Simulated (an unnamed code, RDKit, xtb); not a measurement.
# AlGeHClF2: a search for the lowest isomer, part 2 of 2

Only the formula AlGeHClF2 is given (odd number of electrons). Aim: find the structure of lowest free energy at 298.15 K, then its properties.

xtb, the unnamed code and PySCF; isolated molecules.

## Step 10: Last filter: a higher level

Single points at CCSD(T)/def2-SVP + MP2/def2-TZVPP - MP2/def2-SVP on the refined geometries decide the order.

c987, CCSD(T)/def2-SVP:

input.yaml reads:

```yaml
crystal:
  periodic: [false, false, false]
  atoms:
    - {symbol: Al, position_ang: [0.090455, 0.191696, -0.700709]}
    - {symbol: Cl, position_ang: [2.168440, -0.008862, -0.950681]}
    - {symbol: F, position_ang: [-0.239616, 1.132578, 0.807282]}
    - {symbol: F, position_ang: [-0.529372, -1.201109, 0.271019]}
    - {symbol: Ge, position_ang: [-0.918356, -0.316453, 2.055527]}
    - {symbol: H, position_ang: [-0.874731, 0.580709, -1.872099]}
basis:
  gaussian:
    orbitals: def2-SVP
magnetization:
  spin_polarized: true
  initial_magnetization: 1
scf:
  omitted_lower_state_checks: [cluster_reference]
correlation:
  method: ccsd_t
  frozen_orbitals: {F: 1, Cl: 5, Al: 5, H: 0, Ge: 9}
```

Command:

```console
$ dft run input.yaml --threads 2 --pin off --max-ram 4350MiB --events-out events.jsonl --progress --plain --runs-dir runs
```

Standard output, cut to the lines that bear on the results:

```text
Warning: RAYON_NUM_THREADS=2 ignored (pool sized by the plan → 2); use --threads N
Functional definition: HF
  name "HF"
[...]
937 factors; integrals over basis functions are off by at most 1.1e-3 eV
[...]
mean field -80975.84869091 eV, -2975.8075519892 hartree, gradient 2.2e-6 eV, S^2 0.768802; 2 other end points of the search recorded, 0 dependent functions left out
21 core orbitals not correlated: weight in the atoms' cores, before any rotation towards them, 1.000 or more for the frozen orbitals, at most 0.000 for the correlated occupied ones
reference -80975.84869091 eV, -2975.8075519892 hartree; 20, 19 occupied and 60, 61 virtual orbitals, 937 factors
second order -20.64061096 eV of doubles, -0.00000000 eV of singles
cycle   1  -20.64219923 eV  change   -1.6e-3 eV  update   1.1e-1
[...]
cycle  10  -21.28603546 eV  change    5.1e-6 eV  update   1.3e-5
perturbative correction -0.42216645 eV, -0.0155143309 hartree
Total energy: -80997.55689282 eV, -2976.6053136952 hartree
Checks for a lower state left out: cluster_reference
```

Wall time 27 s (2 threads of Intel Xeon Platinum 8259CL at 2.50GHz (Skylake/Cascade Lake), shared host); peak memory 0.81 GiB.

## Step 11: c987 at MP2/def2-TZVPP

input.yaml reads:

```yaml
crystal:
  periodic: [false, false, false]
  atoms:
    - symbol: Al
      position_ang: [0.090455, 0.191696, -0.700709]
    - symbol: Cl
      position_ang: [2.168440, -0.008862, -0.950681]
    - symbol: F
      position_ang: [-0.239616, 1.132578, 0.807282]
    - symbol: F
      position_ang: [-0.529372, -1.201109, 0.271019]
    - symbol: Ge
      position_ang: [-0.918356, -0.316453, 2.055527]
    - symbol: H
      position_ang: [-0.874731, 0.580709, -1.872099]
basis:
  gaussian:
    orbitals: def2-TZVPP
magnetization:
  spin_polarized: true
  initial_magnetization: 1
correlation:
  method: mp2
  frozen_orbitals: {F: 1, Cl: 5, Al: 5, H: 0, Ge: 9}
```

Command:

```console
$ dft run input.yaml --threads 2 --pin off --max-ram 4350MiB --events-out events.jsonl --progress --plain --runs-dir runs
```

Standard output:

```text
Warning: RAYON_NUM_THREADS=2 ignored (pool sized by the plan → 2); use --threads N
Functional definition: HF
  name "HF"
  exchange = exact_x
  correlation = 0
1314 factors; integrals over basis functions are off by at most 1.2e-3 eV
mean field evaluation 1: about -80993.5846 eV, gradient 2.6e1 eV
mean field evaluation 2: about -80993.5919 eV, gradient 2.6e1 eV
mean field evaluation 4: about -80996.3489 eV, gradient 2.1e0 eV
mean field evaluation 8: about -80996.4031 eV, gradient 1.7e-1 eV
mean field evaluation 16: about -80995.5173 eV, gradient 4.6e0 eV
mean field -80996.40394496 eV, -2976.5629436429 hartree, gradient 3.7e-6 eV, S^2 0.771616; 2 other end points of the search recorded, 0 dependent functions left out
21 core orbitals not correlated: weight in the atoms' cores, before any rotation towards them, 1.000 or more for the frozen orbitals, at most 0.000 for the correlated occupied ones
reference -80996.40394496 eV, -2976.5629436429 hartree; 20, 19 occupied and 167, 168 virtual orbitals, 1314 factors
second order -26.57930059 eV of doubles, -0.00000000 eV of singles
Total energy: -81022.98324555 eV, -2977.5397149236 hartree
```

Run time: 14 s. Hardware: 2 threads of Intel Xeon Platinum 8259CL at 2.50GHz (Skylake/Cascade Lake), shared host; peak memory 0.71 GiB.

## Step 12: c010 at CCSD(T)/def2-SVP

input.yaml reads:

```yaml
crystal:
  periodic: [false, false, false]
  atoms:
    - {symbol: Al, position_ang: [0.041154, 0.078293, -0.390421]}
    - {symbol: Cl, position_ang: [0.602006, -0.994857, 1.551109]}
    - {symbol: F, position_ang: [1.759316, -0.053879, -0.886169]}
    - {symbol: F, position_ang: [-0.261610, 1.671353, -0.017241]}
    - {symbol: Ge, position_ang: [2.868882, -0.931934, 0.570360]}
    - {symbol: H, position_ang: [-0.926389, -0.758376, -1.293646]}
basis:
  gaussian:
    orbitals: def2-SVP
magnetization:
  spin_polarized: true
  initial_magnetization: 1
correlation:
  method: ccsd_t
  frozen_orbitals: {F: 1, Cl: 5, Al: 5, H: 0, Ge: 9}
scf:
  omitted_lower_state_checks: [cluster_reference]
```

Command:

```console
$ dft run input.yaml --threads 2 --pin off --max-ram 4350MiB --events-out events.jsonl --progress --plain --runs-dir runs
```

Standard output, cut to the lines that bear on the results:

```text
Warning: RAYON_NUM_THREADS=2 ignored (pool sized by the plan → 2); use --threads N
Functional definition: HF
  name "HF"
[...]
935 factors; integrals over basis functions are off by at most 1.1e-3 eV
[...]
mean field -80975.69113749 eV, -2975.8017620078 hartree, gradient 2.0e-6 eV, S^2 0.767930; 0 other end points of the search recorded, 0 dependent functions left out
21 core orbitals not correlated: weight in the atoms' cores, before any rotation towards them, 1.000 or more for the frozen orbitals, at most 0.000 for the correlated occupied ones
reference -80975.69113749 eV, -2975.8017620078 hartree; 20, 19 occupied and 60, 61 virtual orbitals, 935 factors
second order -20.70533145 eV of doubles, -0.00000000 eV of singles
cycle   1  -20.70824840 eV  change   -2.9e-3 eV  update   1.1e-1
[...]
cycle  10  -21.34240240 eV  change   -1.4e-5 eV  update   2.6e-5
perturbative correction -0.42716070 eV, -0.0156978661 hartree
Total energy: -80997.46070059 eV, -2976.6017786959 hartree
Checks for a lower state left out: cluster_reference
```

It took 28 s on 2 threads of Intel Xeon Platinum 8259CL at 2.50GHz (Skylake/Cascade Lake), shared host; peak memory 0.81 GiB.

## Step 13: The ranking

Energies in kcal/mol from c010; G adds the thermal terms to the CCSD(T)/def2-SVP + MP2/def2-TZVPP - MP2/def2-SVP energy.

```csv
label,SMILES,spin,PBE0-D3(BJ)/def2-SVP,HF/def2-SVP,MP2/def2-SVP,CCSD(T)/def2-SVP + MP2/def2-TZVPP - MP2/def2-SVP,G,share at equilibrium,T1
c010,[F][AlH]1[F][Ge][Cl]1 ‡,doublet,0.0,0.0,0.0,0.0,0.0,96.6 %,0.012
c987,[Cl][AlH]1[F][Ge][F]1 ‡,doublet,-1.0,-3.6,-2.1,1.3,2.0,3.4 %,0.012
c219a,[F][Al]1([Cl])[F][GeH]1 ‡,doublet,8.0,11.4,8.6,6.7,6.1,< 0.1 %,0.014
```

‡ marks the bonded skeleton alone, with all bonds drawn single: no Lewis structure was assigned that passes a check against the bond lengths.

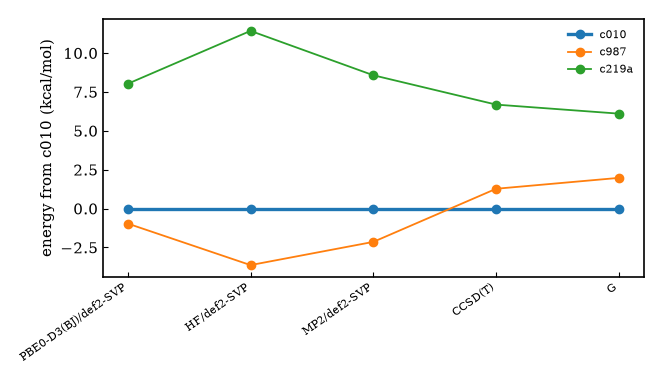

The finalists at each level, measured from c010.

Lowest found: c010, `[F][AlH]1[F][Ge][Cl]1` ‡, a doublet of point group C1. Bond lengths: Al1–Cl2 2.288 Å, Al1–F3 1.793 Å, Al1–F4 1.664 Å, Cl2–Ge5 2.471 Å, F3–Ge5 2.031 Å, Al1–H6 1.566 Å. Angles: Al1–Cl2–Ge5 82.9°, Cl2–Al1–F3 88.0°, Cl2–Al1–F4 107.7°, F3–Al1–F4 107.9°, Al1–F3–Ge5 110.9°, Cl2–Ge5–F3 78.1°, Cl2–Al1–H6 113.0°, F3–Al1–H6 113.2°, F4–Al1–H6 121.9°.

```xyz
6

Al    0.0412    0.0783   -0.3904
Cl    0.6020   -0.9949    1.5511
F     1.7593   -0.0539   -0.8862
F    -0.2616    1.6714   -0.0172
Ge    2.8689   -0.9319    0.5704
H    -0.9264   -0.7584   -1.2936
```

‡ marks the bonded skeleton alone, with all bonds drawn single: no Lewis structure was assigned that passes a check against the bond lengths.

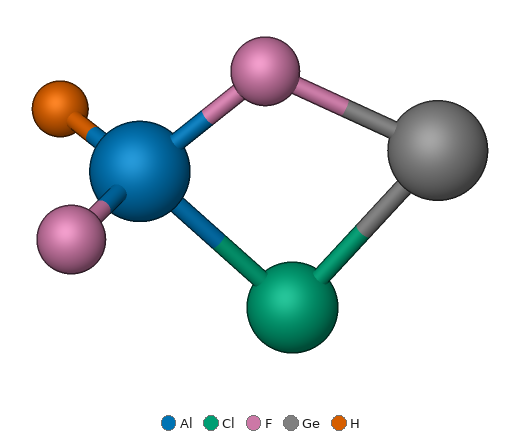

The lowest structure found, seen from a chosen angle (aluminium blue, chlorine teal, fluorine pink, germanium grey, hydrogen orange).

## Step 14: Density, orbitals and dipole (PBE0/def2-TZVPD)

input.yaml, as its differences from that of step 12:

```diff
@@ -11,3 +11,3 @@
   gaussian:
-    orbitals: def2-SVP
+    orbitals: def2-TZVPD
 magnetization:
@@ -15,6 +15,4 @@
   initial_magnetization: 1
-correlation:
-  method: ccsd_t
-  frozen_orbitals: {F: 1, Cl: 5, Al: 5, H: 0, Ge: 9}
-scf:
-  omitted_lower_state_checks: [cluster_reference]
+hamiltonian:
+  xc: pbe0
+output: {forces: true, orbitals: {seedname: orbitals}}
```

Command:

```console
$ dft run input.yaml --threads 2 --pin off --max-ram 4350MiB --events-out events.jsonl --progress --plain --runs-dir runs
```

Standard output, cut to the lines that bear on the results:

```text
Warning: RAYON_NUM_THREADS=2 ignored (pool sized by the plan → 2); use --threads N
Functional definition: PBE0
  name "PBE0"
[...]
1473 factors; their error is unknown
[...]
mean field -81076.39714667 eV, -2979.5026395845 hartree, gradient 2.0e-5 eV, S^2 0.754678; 2 other end points of the search recorded, 0 dependent functions left out
[...]
reference -81076.39719600 eV, -2979.5026413973 hartree; 41, 40 occupied and 191, 192 virtual orbitals, 1473 factors
Total energy: -81076.39719600 eV, -2979.5026413973 hartree
Atom 0 at     0.041154     0.078293    -0.390421 Å, force     0.194963     0.328899     0.149654 eV/Å
Atom 1 at     0.602006    -0.994857     1.551109 Å, force     0.115232     0.047585    -0.140465 eV/Å
Atom 2 at     1.759316    -0.053879    -0.886169 Å, force    -0.203132     0.023887     0.024060 eV/Å
Atom 3 at    -0.261610     1.671353    -0.017241 Å, force     0.069107    -0.434396    -0.108501 eV/Å
Atom 4 at     2.868882    -0.931934     0.570360 Å, force    -0.213060     0.008253     0.049955 eV/Å
Atom 5 at    -0.926389    -0.758376    -1.293646 Å, force     0.036888     0.025772     0.025296 eV/Å
Dipole moment:     0.491055    -0.419495     0.065132 e Å
```

Wall time 22 s (2 threads of Intel Xeon Platinum 8259CL at 2.50GHz (Skylake/Cascade Lake), shared host); peak memory 1.1 GiB.

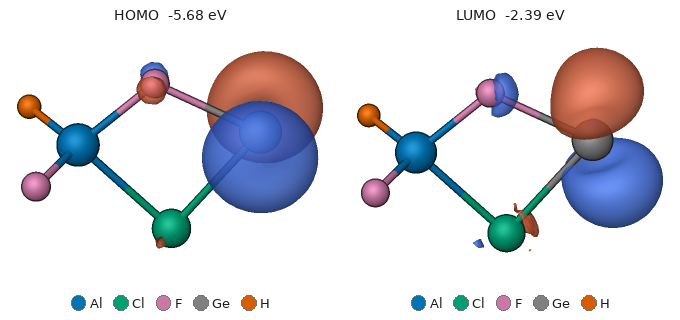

Frontier orbitals of this run (spin up), surfaces at ±0.2 Å^-3/2.

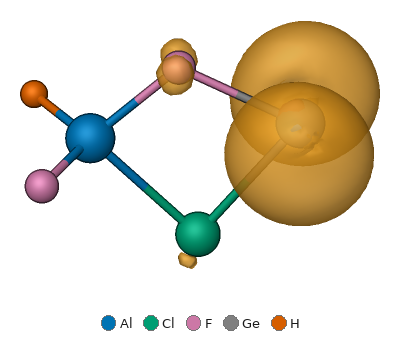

Spin density, surfaces at ±0.03 e/Å³.

## Step 15: Frequencies after a tight-binding relaxation (GFN2-xTB)

start.xyz reads:

```xyz
6
c010
Al     0.041154     0.078293    -0.390421
Cl     0.602006    -0.994857     1.551109
F      1.759316    -0.053879    -0.886169
F     -0.261610     1.671353    -0.017241
Ge     2.868882    -0.931934     0.570360
H     -0.926389    -0.758376    -1.293646
```

Command:

```console
$ xtb start.xyz --gfn 2 --ohess tight --uhf 1
```

Standard output, cut to the lines that bear on the results:

```text
* xtb version 6.7.1
[...]
          :  # basis functions                  39          :
[...]
          :  # electrons                        29          :
[...]
          :  Hamiltonian                  GFN2-xTB          :
[...]
          :  net charge                          0          :
          :  unpaired electrons                  1          :
[...]
   *** convergence criteria satisfied after 14 iterations ***
[...]
   *** GEOMETRY OPTIMIZATION CONVERGED AFTER 17 ITERATIONS ***
[...]
   *** convergence criteria satisfied after 3 iterations ***
[...]
         ::                     SUMMARY                     ::
         :::::::::::::::::::::::::::::::::::::::::::::::::::::
         :: total energy             -17.760599633440 Eh    ::
         :: gradient norm              0.000145138749 Eh/a0 ::
         :: HOMO-LUMO gap              0.653121911428 eV    ::
         ::.................................................::
         :: SCC energy               -17.793031490878 Eh    ::
         :: -> isotropic ES            0.047520296072 Eh    ::
         :: -> anisotropic ES          0.000147935106 Eh    ::
         :: -> anisotropic XC         -0.002858533520 Eh    ::
         :: -> dispersion             -0.004701777680 Eh    ::
         :: repulsion energy           0.032431857437 Eh    ::
         :: add. restraining           0.000000000000 Eh    ::
         :: total charge               0.000000000000 e     ::
         :::::::::::::::::::::::::::::::::::::::::::::::::::::
[...]
        15        1.0000           -0.3082262              -8.3873 (HOMO)
        16        0.0000           -0.2842244              -7.7341 (LUMO)
[...]
     #   Z          covCN         q      C6AA      α(0)
     1  13 Al       3.259     0.467    91.216    19.462
     2  17 Cl       1.554    -0.085   101.833    15.439
     3   9 F        0.942    -0.282    12.105     4.111
     4   9 F        0.672    -0.281    12.123     4.110
     5  32 Ge       1.334     0.323   266.543    34.628
     6   1 H        0.888    -0.143     7.357     4.245
[...]
          | TOTAL ENERGY              -17.760599633447 Eh   |
          | TOTAL ENTHALPY            -17.738788467594 Eh   |
          | TOTAL FREE ENERGY         -17.781380484700 Eh   |
          | GRADIENT NORM               0.000145285908 Eh/α |
[...]
```

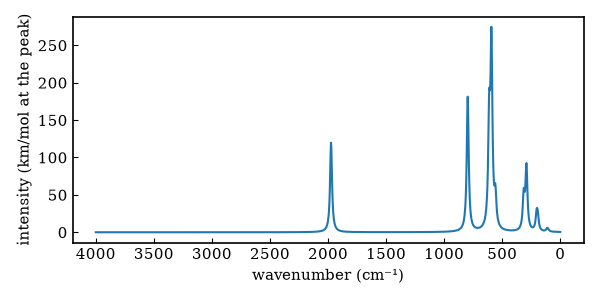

Harmonic infrared spectrum, unscaled, lines broadened by 10 cm⁻¹.

## Step 16: The cation at the same geometry (PBE0/def2-TZVPD)

input.yaml reads:

```yaml
crystal:
  periodic: [false, false, false]
  atoms:
    - symbol: Al
      position_ang: [0.041154, 0.078293, -0.390421]
    - symbol: Cl
      position_ang: [0.602006, -0.994857, 1.551109]
    - symbol: F
      position_ang: [1.759316, -0.053879, -0.886169]
    - symbol: F
      position_ang: [-0.261610, 1.671353, -0.017241]
    - symbol: Ge
      position_ang: [2.868882, -0.931934, 0.570360]
    - symbol: H
      position_ang: [-0.926389, -0.758376, -1.293646]
basis:
  gaussian:
    orbitals: def2-TZVPD
hamiltonian:
  xc: pbe0
total_charge: 1
```

Command:

```console
$ dft run input.yaml --threads 2 --pin off --max-ram 4350MiB --events-out events.jsonl --progress --plain --runs-dir runs
```

Standard output:

```text
Warning: RAYON_NUM_THREADS=2 ignored (pool sized by the plan → 2); use --threads N
Functional definition: PBE0
  name "PBE0"
  parameter a = 0.25
  parameter kappa = 0.804
  parameter beta = 0.06672455060314922
  exchange = (1 - a)*pbe_x(kappa = kappa, mu = beta*pi^2/3) + a*exact_x
  correlation = pbe_c(beta = beta)
1473 factors; their error is unknown
mean field evaluation 1: about -81055.2696 eV, gradient 9.1e1 eV
mean field evaluation 2: about -80706.1415 eV, gradient 3.0e2 eV
mean field evaluation 4: about -81067.3097 eV, gradient 2.7e1 eV
mean field evaluation 8: about -81068.2295 eV, gradient 3.2e-1 eV
mean field evaluation 16: about -81068.5173 eV, gradient 2.5e-5 eV
mean field -81068.51729745 eV, -2979.2130604665 hartree, gradient 3.8e-5 eV, S^2 0.000000; 0 other end points of the search recorded, 0 dependent functions left out
reference -81068.51734301 eV, -2979.2130621408 hartree; 40, 40 occupied and 192, 192 virtual orbitals, 1473 factors
Total energy: -81068.51734301 eV, -2979.2130621408 hartree
```

Run time: 7.8 s. Hardware: 2 threads of Intel Xeon Platinum 8259CL at 2.50GHz (Skylake/Cascade Lake), shared host; peak memory 0.67 GiB.

Difference from the parent: 7.88 eV. Only this spin of the product was run; a higher spin can lie lower.

## Step 17: The anion at the same geometry (PBE0/def2-TZVPD)

input.yaml reads:

```yaml
crystal:
  periodic: [false, false, false]
  atoms:
    - {symbol: Al, position_ang: [0.041154, 0.078293, -0.390421]}
    - {symbol: Cl, position_ang: [0.602006, -0.994857, 1.551109]}
    - {symbol: F, position_ang: [1.759316, -0.053879, -0.886169]}
    - {symbol: F, position_ang: [-0.261610, 1.671353, -0.017241]}
    - {symbol: Ge, position_ang: [2.868882, -0.931934, 0.570360]}
    - {symbol: H, position_ang: [-0.926389, -0.758376, -1.293646]}
basis:
  gaussian: {orbitals: def2-TZVPD}
total_charge: -1
hamiltonian: {xc: pbe0}
scf: {lower_state_search: off}
```

Command:

```console
$ dft run input.yaml --threads 2 --pin off --max-ram 4350MiB --events-out events.jsonl --progress --plain --runs-dir runs
```

Standard output, cut to the lines that bear on the results:

```text
Warning: RAYON_NUM_THREADS=2 ignored (pool sized by the plan → 2); use --threads N
Functional definition: PBE0
  name "PBE0"
[...]
1473 factors; their error is unknown
[...]
mean field -81076.99051244 eV, -2979.5244453742 hartree, gradient 8.3e-6 eV, S^2 0.000000; 0 other end points of the search recorded, 0 dependent functions left out
reference -81076.99055181 eV, -2979.5244468210 hartree; 41, 41 occupied and 191, 191 virtual orbitals, 1473 factors
Total energy: -81076.99055181 eV, -2979.5244468210 hartree
Checks for a lower state left out: stability, starts, cluster_reference, orbital_swaps, neighbouring_geometries, increment
```

Run time: 5.7 s. Hardware: 2 threads of Intel Xeon Platinum 8259CL at 2.50GHz (Skylake/Cascade Lake), shared host; peak memory 0.67 GiB.

Parent less the species with the added electron: 0.59 eV.

## Step 18: The quartet at the same geometry (PBE0/def2-TZVPD)

input.yaml, as its differences from that of step 17:

```diff
@@ -11,4 +11,3 @@
   gaussian: {orbitals: def2-TZVPD}
-total_charge: -1
-hamiltonian: {xc: pbe0}
-scf: {lower_state_search: off}
+hamiltonian: {xc: {name: PBE0}}
+magnetization: {spin_polarized: true, initial_magnetization: 3}
```

Command:

```console
$ dft run input.yaml --threads 2 --pin off --max-ram 4350MiB --events-out events.jsonl --progress --plain --runs-dir runs
```

Standard output:

```text
Warning: RAYON_NUM_THREADS=2 ignored (pool sized by the plan → 2); use --threads N
Functional definition: PBE0
  name "PBE0"
  parameter a = 0.25
  parameter kappa = 0.804
  parameter beta = 0.06672455060314922
  exchange = (1 - a)*pbe_x(kappa = kappa, mu = beta*pi^2/3) + a*exact_x
  correlation = pbe_c(beta = beta)
1473 factors; their error is unknown
mean field evaluation 1: about -81067.0908 eV, gradient 3.6e1 eV
mean field evaluation 2: about -81040.7647 eV, gradient 8.7e1 eV
mean field evaluation 4: about -81071.1736 eV, gradient 5.9e0 eV
mean field evaluation 8: about -81071.3441 eV, gradient 1.6e-1 eV
mean field evaluation 16: about -81071.6331 eV, gradient 2.4e-3 eV
mean field -81071.63307661 eV, -2979.3275632388 hartree, gradient 2.4e-5 eV, S^2 3.755122; 2 other end points of the search recorded, 0 dependent functions left out
reference -81071.63312535 eV, -2979.3275650300 hartree; 42, 39 occupied and 190, 193 virtual orbitals, 1473 factors
Total energy: -81071.63312535 eV, -2979.3275650300 hartree
```

Run time: 22 s. Hardware: 2 threads of Intel Xeon Platinum 8259CL at 2.50GHz (Skylake/Cascade Lake), shared host; peak memory 1.1 GiB.

It lies 4.76 eV above the doublet.

## Step 19: Outcome

What follows sums up all 2 parts.

| quantity | value |
| --- | --- |
| lowest structure found | [F][AlH]1[F][Ge][Cl]1 ‡, doublet, C1 |
| next finalist | [Cl][AlH]1[F][Ge][F]1 ‡, doublet, 2.0 kcal/mol higher in G |
| share at equilibrium, among the finalists | 96.6 % |
| funnel | 31 starts, 15 minima at GFN2-xTB, 11 screening runs, 5 rescued, 6 relaxed, 3 ranked |
| harmonic wavenumbers, lowest and highest (PBE0-D3(BJ)/def2-SVP) | 49 and 2033 cm⁻¹ |
| rotational constants, same geometry | 0.1097, 0.04333, 0.0346 cm⁻¹ |
| dipole moment (PBE0/def2-TZVPD) | 3.12 D |
| HOMO energy (highest over α and β) (PBE0/def2-TZVPD) | -5.68 eV |
| LUMO energy (lowest over α and β) (PBE0/def2-TZVPD) | -2.39 eV |
| vertical ionisation energy (to the singlet cation) | 7.88 eV |
| vertical electron affinity | 0.59 eV |
| vertical quartet less doublet | +4.76 eV |

What this shows: `[F][AlH]1[F][Ge][Cl]1` ‡ comes out lowest. It came from a random start; the drawn patterns missed it. The margin, 2.0 kcal/mol, is modest. PBE0-D3(BJ)/def2-SVP, HF/def2-SVP and MP2/def2-SVP favour the doublet [Cl][AlH]1[F][Ge][F]1 ‡. 3 minima inside the window were never screened. The search is not exhaustive (a finite list of starts, one conformer a finalist), so a lower isomer can't be ruled out. Patterns outside the rules of the enumeration were met only by chance.

‡ marks the bonded skeleton alone, with all bonds drawn single: no Lewis structure was assigned that passes a check against the bond lengths.
